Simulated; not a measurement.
# linear Na chain under tension and compression, part 2 of 3

Wanted: energy, moment and open channels of the linear Na chain from 12 % compression to 30 % stretch.

DFT PBE, plane waves, PAW; relaxation of a chain's period (the session's first sound run).

So far. Step 2 (Relaxing the period): The cell's length comes to 3.370 Å with no moment.

## Step 3: At a set period, period over the relaxed period 0.88, k-mesh 1×1×27

This step: DFT PBE, plane waves, PAW; channels and complex bands of a perfect chain.

The period is set to 0.88 times the relaxed one: shorter bonds widen the bands.

The cell differs from the one that the last finished run ended in (c 3.370 → 2.965 Å).

The input, input.yaml:

```yaml
crystal:
  lattice:
    - [7.5, 0.0, 0.0]
    - [0.0, 7.5, 0.0]
    - [0.0, 0.0, 2.9652596354]
  atoms:
    - { symbol: Na, position: [0.5, 0.5, 0.0], spin: 0.5 }
magnetization:
  spin_polarized: true
kpoints:
  mp_grid: { grid: [1, 1, 27] }
scf:
  occupations: { method: fermi_dirac, width: 0.05 }
hamiltonian:
  xc: pbe
output:
  transmission:
    e_range: [-2, 2]
    de: 0.035
    kmesh: [1, 1]
    reduced_basis: true
    leads: [[0, 0]]
  stress: true
```

Started as:

```console
dft run input.yaml --threads 4 --pin off --max-ram 8192MiB --backend cpu --events-out ev --progress --plain --runs-dir out
```

Numbers of over 12 decimals in the logs are rounded to 6 here.

The program printed:

```text
[...]
Crystal: 1 atoms, lattice volume = 166.796 Å³
Basis set: ecut = 420 eV, 3265 PW (Γ)
Bands: 9, of which v1, the nominal top of the filled ones, is band 5 counted from 1 (4 counted from 0)
Symmetry: 16 space group operations
[...]
k-points: 14 of 27
[...]
Starting moments: Σ|m| = 0.5 μB on 1 of 1 site
[...]
SCF iter  12: F=-1485.887428 eV  HF=-1485.887428 eV  |F-HF|=1.32e-10  |Δ(HF+E_count)|=   5.24e-9  Δρ=2.38e-8 (↑2.34e-8 ↓2.38e-8)  dr2=4.81e-15  dr2_m=8.52e-13  M=-0.000 μB ∫|m|=0.000 μB  ethr=8.31e-12  ⟨swp⟩=3.9  Hψ=908  notcnv=0
SCF 1 converged in 12 iterations: F = -1485.887428 eV  dr2 = 4.81e-15
[...]
transmission: 8 of 48 steps passed
transmission: 12 of 48 steps passed
[...]
transmission: 48 of 48 steps passed
SCF converged after 12 iterations
Magnetization: -0.0000 μB (4.5000 up, 4.5000 down)
Absolute magnetization: 0.0000 μB (∫|ρ↑−ρ↓|, with the PAW one-centre terms)
[...]
Per-site moments (μB) at R_I (Å): [(-4.220562952966429e-7, 1.223170)]
Free energy (F): -1485.887428 eV
[...]
Internal energy: -1485.882906 eV  (E = F + TS)
E sigma→0 (E₀):  -1485.885167 eV
Entropy (-TS):   -0.004522 eV (-4.522 meV/atom)
Fermi energy:    -2.027841 eV
[...]
--- Stress (GPa, compression-positive) ---
       -0.386963       0.000000       0.000000
        0.000000      -0.386963       0.000000
        0.000000       0.000000       0.933448
  P = ⅓ Tr σ = 0.0532 GPa (0.532 kbar)
--- Band table (eV; the first three rows and the last of 28) ---
[...]
--- Transmission ---
  basis      : 497 plane waves across, 4 finite elements along
  points     : 1, standing for a mesh of 1 x 1
  filling    : by the input's occupations and mesh, since the crystals that have channels conduct as metals do. If one of these is a semiconductor, that mesh has misplaced its level
  energies   : 115 from -2.000000 to 1.990000 eV about the Fermi level, 0.035000 eV apart; the leads are filled to 0.000000 eV, and channels, transmission and decay are at -0.005000 eV
  crystal 0  : Na1, at the sites [0, 0], period 2.9653 Å: whole cells are its period
    offset         : up to 0.0000 Å between an atom of the period and one for which it stands
    filled         : 26.9 meV over the level at which it is neutral
    channels       : 1.000000e0 up, 1.000000e0 down
    conductance    : 1.3774e14 S/m² at 300 K; may be off by some 0.0 % by where its bands' edges are placed, 0.0 % from the distance to neutral
```

Wall time 16 s (4 threads of Intel Xeon 6975P-C (Granite Rapids), shared host); peak memory 0.42 GiB.

Reading the cycles: dr2 is the Hartree energy of the density residual (eV), the measure of convergence; HF is the Harris–Foulkes estimate of the energy, which meets the free energy F at convergence.

Numbers from this step:

| Quantity | Value |
| --- | --- |
| energy at zero smearing | -1485.8852 eV |
| channels at the energy nearest the Fermi level, spin up | 1 |
| channels at the energy nearest the Fermi level, spin down | 1 |
| conductance of the lead as this run defines it | 1.0000 G₀ |
| band gap | 0 eV |

Open channels of the lead against energy, zero at the Fermi level:

| energy (eV) | spin up | spin down |
| --- | --- | --- |
| -1.195 | 0 | 0 |
| -0.985 | 1 | 1 |
| -0.810 | 1 | 1 |
| -0.600 | 1 | 1 |
| -0.390 | 1 | 1 |
| -0.215 | 1 | 1 |
| -0.005 | 1 | 1 |
| 0.205 | 1 | 1 |
| 0.415 | 1 | 1 |
| 0.590 | 1 | 1 |
| 0.800 | 1 | 1 |
| 1.010 | 1 | 1 |
| 1.185 | 1 | 1 |
| 1.395 | 1 | 1 |
| 1.605 | 1 | 1 |
| 1.815 | 1 | 1 |

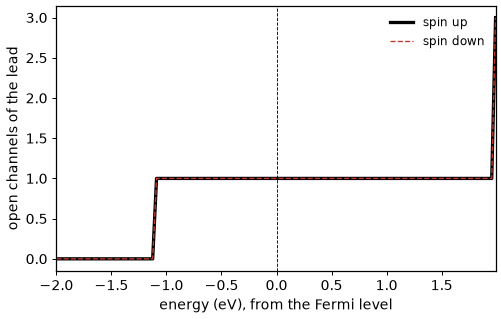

Open channels of the lead against energy.

At the computed energy nearest the Fermi level there are 1 spin-up and 1 spin-down channels, and the thermal average gives 1.000 G₀.

## Step 4: At a set period, period over the relaxed period 0.92, k-mesh 1×1×26

The period is set to 0.92 times the relaxed one: shorter bonds widen the bands.

The cell differs from the one that the last finished run ended in (c 2.965 → 3.100 Å).

Edit input.yaml of step 3 so:

```diff
@@ -4,3 +4,3 @@
     - [0.0, 7.5, 0.0]
-    - [0.0, 0.0, 2.9652596354]
+    - [0.0, 0.0, 3.1000441643]
   atoms:
@@ -10,3 +10,3 @@
 kpoints:
-  mp_grid: { grid: [1, 1, 27] }
+  mp_grid: { grid: [1, 1, 26] }
 scf:
```

The program printed:

```text
[...]
Crystal: 1 atoms, lattice volume = 174.377 Å³
Basis set: ecut = 420 eV, 3427 PW (Γ)
Bands: 9, of which v1, the nominal top of the filled ones, is band 5 counted from 1 (4 counted from 0)
Symmetry: 16 space group operations
[...]
k-points: 14 of 26
[...]
Starting moments: Σ|m| = 0.5 μB on 1 of 1 site
[...]
--- Transmission ---
  basis      : 497 plane waves across, 4 finite elements along
  points     : 1, standing for a mesh of 1 x 1
[...]
crystal 0  : Na1, at the sites [0, 0], period 3.1000 Å: whole cells are its period
[...]
filled         : 5.1 meV over the level at which it is neutral
    channels       : 1.000000e0 up, 1.000000e0 down
[...]
[key lines of the parts left out:]
SCF converged after 12 iterations
Magnetization: 0.0000 μB (4.5000 up, 4.5000 down)
Free energy (F): -1485.922927 eV
Fermi energy:    -2.115251 eV
P = ⅓ Tr σ = -0.0692 GPa (-0.692 kbar)
```

Wall time 17 s (4 threads); peak memory 0.44 GiB; 33 s of CPU time.

At the computed energy nearest the Fermi level there are 1 spin-up and 1 spin-down channels, and the thermal average gives 1.000 G₀.

## Step 5: The chain at a fixed length, period over the relaxed period 0.96, k-mesh 1×1×25

The period is set to 0.96 times the relaxed one: shorter bonds widen the bands.

The cell differs from the one that the last finished run ended in (c 3.100 → 3.235 Å).

Edit input.yaml of step 4 so:

```diff
@@ -4,3 +4,3 @@
     - [0.0, 7.5, 0.0]
-    - [0.0, 0.0, 3.1000441643]
+    - [0.0, 0.0, 3.2348286931]
   atoms:
@@ -10,3 +10,3 @@
 kpoints:
-  mp_grid: { grid: [1, 1, 26] }
+  mp_grid: { grid: [1, 1, 25] }
 scf:
```

The program printed:

```text
[...]
Crystal: 1 atoms, lattice volume = 181.959 Å³
Basis set: ecut = 420 eV, 3563 PW (Γ)
Bands: 9, of which v1, the nominal top of the filled ones, is band 5 counted from 1 (4 counted from 0)
Symmetry: 16 space group operations
[...]
k-points: 13 of 25
[...]
Starting moments: Σ|m| = 0.5 μB on 1 of 1 site
[...]
--- Transmission ---
  basis      : 497 plane waves across, 4 finite elements along
  points     : 1, standing for a mesh of 1 x 1
[...]
crystal 0  : Na1, at the sites [0, 0], period 3.2348 Å: whole cells are its period
[...]
filled         : 17.7 meV under the level at which it is neutral
    channels       : 1.000000e0 up, 1.000000e0 down
[...]
[key lines of the parts left out:]
SCF converged after 12 iterations
Magnetization: -0.0000 μB (4.5000 up, 4.5000 down)
Free energy (F): -1485.940911 eV
Fermi energy:    -2.191954 eV
P = ⅓ Tr σ = -0.1619 GPa (-1.619 kbar)
```

Wall time 15 s (4 threads); peak memory 0.42 GiB.

At the computed energy nearest the Fermi level there are 1 spin-up and 1 spin-down channels, and the thermal average gives 1.000 G₀.

## Step 6: The chain at a fixed length, period over the relaxed period 1, k-mesh 1×1×24

The period is set to 1.0 times the relaxed one, as the point of reference.

Edit input.yaml of step 5 so:

```diff
@@ -4,3 +4,3 @@
     - [0.0, 7.5, 0.0]
-    - [0.0, 0.0, 3.2348286931]
+    - [0.0, 0.0, 3.369613222]
   atoms:
@@ -10,3 +10,3 @@
 kpoints:
-  mp_grid: { grid: [1, 1, 25] }
+  mp_grid: { grid: [1, 1, 24] }
 scf:
```

The program printed:

```text
[...]
Crystal: 1 atoms, lattice volume = 189.541 Å³
Basis set: ecut = 420 eV, 3715 PW (Γ)
Bands: 9, of which v1, the nominal top of the filled ones, is band 5 counted from 1 (4 counted from 0)
Symmetry: 16 space group operations
[...]
k-points: 13 of 24
[...]
Starting moments: Σ|m| = 0.5 μB on 1 of 1 site
[...]
--- Transmission ---
  basis      : 497 plane waves across, 5 finite elements along
  points     : 1, standing for a mesh of 1 x 1
[...]
crystal 0  : Na1, at the sites [0, 0], period 3.3696 Å: whole cells are its period
[...]
filled         : 0.1 meV over the level at which it is neutral
    channels       : 1.000000e0 up, 1.000000e0 down
[...]
[key lines of the parts left out:]
SCF converged after 12 iterations
Magnetization: -0.0000 μB (4.5000 up, 4.5000 down)
Free energy (F): -1485.946400 eV
Fermi energy:    -2.218497 eV
P = ⅓ Tr σ = -0.2339 GPa (-2.339 kbar)
```

Wall time 21 s (4 threads); peak memory 0.44 GiB.

At the computed energy nearest the Fermi level there are 1 spin-up and 1 spin-down channels, and the thermal average gives 1.000 G₀.

## Step 7: The chain at a fixed length, period over the relaxed period 1.04, k-mesh 1×1×23

The period is set to 1.04 times the relaxed one: longer bonds narrow the bands.

The cell differs from the one that the last finished run ended in (c 3.370 → 3.504 Å).

Edit input.yaml of step 6 so:

```diff
@@ -4,3 +4,3 @@
     - [0.0, 7.5, 0.0]
-    - [0.0, 0.0, 3.369613222]
+    - [0.0, 0.0, 3.5043977509]
   atoms:
@@ -10,3 +10,3 @@
 kpoints:
-  mp_grid: { grid: [1, 1, 24] }
+  mp_grid: { grid: [1, 1, 23] }
 scf:
```

The program printed:

```text
[...]
Crystal: 1 atoms, lattice volume = 197.122 Å³
Basis set: ecut = 420 eV, 3843 PW (Γ)
Bands: 9, of which v1, the nominal top of the filled ones, is band 5 counted from 1 (4 counted from 0)
Symmetry: 16 space group operations
[...]
k-points: 12 of 23
[...]
Starting moments: Σ|m| = 0.5 μB on 1 of 1 site
[...]
--- Transmission ---
  basis      : 497 plane waves across, 5 finite elements along
  points     : 1, standing for a mesh of 1 x 1
[...]
crystal 0  : Na1, at the sites [0, 0], period 3.5044 Å: whole cells are its period
[...]
filled         : 16.8 meV over the level at which it is neutral
    channels       : 1.000000e0 up, 1.000000e0 down
[...]
[key lines of the parts left out:]
SCF converged after 12 iterations
Magnetization: -0.0000 μB (4.5000 up, 4.5000 down)
Free energy (F): -1485.942884 eV
Fermi energy:    -2.238401 eV
P = ⅓ Tr σ = -0.2900 GPa (-2.900 kbar)
```

The job ended after 18 s (4 threads; peak memory 0.45 GiB; 34 s of CPU time).

At the computed energy nearest the Fermi level there are 1 spin-up and 1 spin-down channels, and the thermal average gives 1.000 G₀. The change of length costs 0.003 eV a cell and leaves no moment.

## Step 8: The chain at a fixed length, period over the relaxed period 1.08, k-mesh 1×1×22

The period is set to 1.08 times the relaxed one: longer bonds narrow the bands.

The cell differs from the one that the last finished run ended in (c 3.504 → 3.639 Å).

Edit input.yaml of step 7 so:

```diff
@@ -4,3 +4,3 @@
     - [0.0, 7.5, 0.0]
-    - [0.0, 0.0, 3.5043977509]
+    - [0.0, 0.0, 3.6391822798]
   atoms:
@@ -10,3 +10,3 @@
 kpoints:
-  mp_grid: { grid: [1, 1, 23] }
+  mp_grid: { grid: [1, 1, 22] }
 scf:
```

The program printed:

```text
[...]
Crystal: 1 atoms, lattice volume = 204.704 Å³
Basis set: ecut = 420 eV, 3997 PW (Γ)
Bands: 9, of which v1, the nominal top of the filled ones, is band 5 counted from 1 (4 counted from 0)
Symmetry: 16 space group operations
[...]
k-points: 12 of 22
[...]
Starting moments: Σ|m| = 0.5 μB on 1 of 1 site
[...]
--- Transmission ---
  basis      : 497 plane waves across, 5 finite elements along
  points     : 1, standing for a mesh of 1 x 1
[...]
crystal 0  : Na1, at the sites [0, 0], period 3.6392 Å: whole cells are its period
[...]
filled         : 5.3 meV over the level at which it is neutral
    channels       : 1.000000e0 up, 1.000000e0 down
[...]
[key lines of the parts left out:]
SCF converged after 13 iterations
Magnetization: 0.0000 μB (4.5000 up, 4.5000 down)
Free energy (F): -1485.932130 eV
Fermi energy:    -2.280222 eV
P = ⅓ Tr σ = -0.3327 GPa (-3.327 kbar)
```

It took 19 s on 4 threads; peak memory 0.44 GiB; 36 s of CPU time.

At the computed energy nearest the Fermi level there are 1 spin-up and 1 spin-down channels, and the thermal average gives 1.000 G₀. The change of length costs 0.013 eV a cell and leaves no moment.

## Step 9: At a set period, period over the relaxed period 1.13, k-mesh 1×1×22

The period is set to 1.13 times the relaxed one: longer bonds narrow the bands.

The cell differs from the one that the last finished run ended in (c 3.639 → 3.808 Å).

Edit input.yaml of step 8 so:

```diff
@@ -4,3 +4,3 @@
     - [0.0, 7.5, 0.0]
-    - [0.0, 0.0, 3.6391822798]
+    - [0.0, 0.0, 3.8076629409]
   atoms:
```

The program printed:

```text
[...]
Crystal: 1 atoms, lattice volume = 214.181 Å³
Basis set: ecut = 420 eV, 4189 PW (Γ)
Bands: 9, of which v1, the nominal top of the filled ones, is band 5 counted from 1 (4 counted from 0)
Symmetry: 16 space group operations
[...]
k-points: 12 of 22
[...]
Starting moments: Σ|m| = 0.5 μB on 1 of 1 site
[...]
--- Transmission ---
  basis      : 497 plane waves across, 5 finite elements along
  points     : 1, standing for a mesh of 1 x 1
[...]
crystal 0  : Na1, at the sites [0, 0], period 3.8077 Å: whole cells are its period
[...]
filled         : 5.0 meV over the level at which it is neutral
    channels       : 1.000000e0 up, 1.000000e0 down
[...]
[key lines of the parts left out:]
SCF converged after 12 iterations
Magnetization: 0.0000 μB (4.5000 up, 4.5000 down)
Free energy (F): -1485.909999 eV
Fermi energy:    -2.311515 eV
P = ⅓ Tr σ = -0.3691 GPa (-3.691 kbar)
```

The job ended after 17 s (4 threads; peak memory 0.43 GiB; 33 s of CPU time).

At the computed energy nearest the Fermi level there are 1 spin-up and 1 spin-down channels, and the thermal average gives 1.000 G₀. The change of length costs 0.036 eV a cell and leaves no moment.

(Part 2 of 3 ends here.)

[Logs are printed without paths, hosts, clocks, repeated set-up lines and the standing remarks that a program may print on its own settings, such as how far it seeks lower states.]

[Hosts, paths, dates, database ids (printed as entryN), source tags and the programs' standing remarks are cut or masked in the printed files.]
